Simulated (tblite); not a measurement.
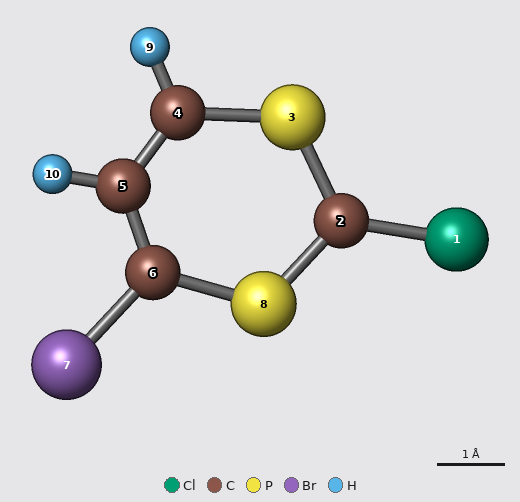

Starting structure of C4H2BrClP2. A ball-and-stick model, seen face on.

Method: GFN2-xTB geometry optimisation, gas phase (tblite 0.8.0).

```xyz
10

Cl    3.7091   -0.8923   -0.0744
C     1.9974   -0.4451   -0.0502
P     1.4134    1.1755   -0.0154
C    -0.3120    1.4092    0.0047
C    -1.2511    0.3894    0.0305
C    -0.9326   -0.9497    0.0056
Br   -2.3757   -2.2070    0.0217
P     0.6950   -1.5806   -0.0205
H    -0.6347    2.4356    0.0273
H    -2.2999    0.6696    0.0480
```

**Predict the outcome.**

Cl1 moves most after the best rigid fit: 0.27 Å. By element the largest moves are Cl 0.27 Å, C 0.24 Å, P 0.19 Å, H 0.10 Å, Br 0.06 Å. Some distances before and after: P3–P8 2.848 → 3.199 Å, Cl1–C2 1.769 → 1.743 Å, C2–P3 1.723 → 1.742 Å, C2–P8 1.728 → 1.739 Å. Among the angles between lasting bonds that change: P3–C2–P8 111.2° → 133.5°, C2–P8–C6 117.7° → 100.3°, C2–P3–C4 117.5° → 101.3°. Over 18 geometry steps the energy falls by 100.3 kJ/mol.

The structure at the end:

```xyz
10

Cl    3.4448   -0.8481   -0.0709
C     1.7629   -0.3926   -0.0374
P     1.4984    1.3295   -0.0213
C    -0.2353    1.4075    0.0121
C    -1.1560    0.3804    0.0220
C    -0.8483   -0.9660    0.0065
Br   -2.3161   -2.2001    0.0230
P     0.6990   -1.7681   -0.0273
H    -0.6348    2.4142    0.0265
H    -2.2058    0.6480    0.0441
```

The end point in the same view:

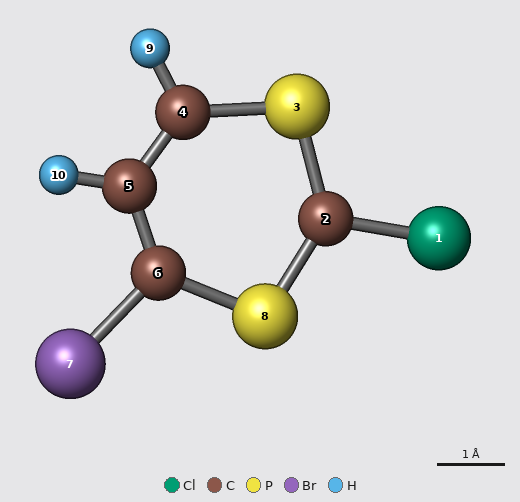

Cost: the GFN2-xTB geometry optimisation behind this (10 atoms in its input) took 0.27 s (wall time) on one thread of Arm Neoverse N1, with a peak memory of 0.18 GiB. The host was shared, so the time is rough.
